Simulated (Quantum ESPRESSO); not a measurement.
# Electron bands of hBN, 2 layers, AA' stacking

HBN, 2 layers, AA' stacking; a = 2.507 Å in the plane. The plot shows bands calculated in Quantum ESPRESSO with the PBE functional. Dots are the computed points. Zero is the top of the valence band.

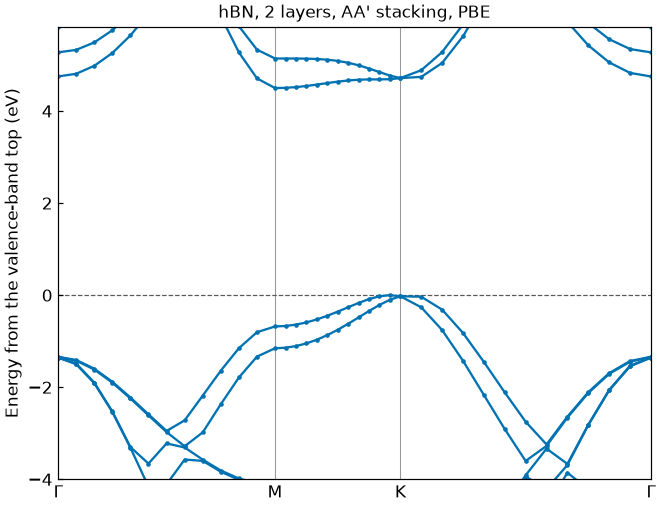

On the lines shown, the highest filled state is between K and M (about 8 % of the way from K), the lowest empty one at M. The gap between them is 4.50 eV and indirect; the smallest vertical gap is 4.69 eV, between K and M (about 8 % of the way from K). Gaps from PBE tend to fall short of measured ones, often by a third or more.

Wall times in the study that this comes from, which may hold more runs than are used here (Quantum ESPRESSO's pw.x, PBE, BN, 4 atoms, cutoff 40 Ry), all on 4 MPI ranks of Intel Xeon at 2.70GHz, shared host:

| run | k-mesh | wall time |
| --- | --- | --- |
| SCF | 12×12×1 | 9.2 s |
| bands at fixed density | – | 9.6 s |

Each time is that of one step. Some steps read the files of earlier runs, which need not all be listed here.

[This study's Quantum ESPRESSO runs used version 7.5.]
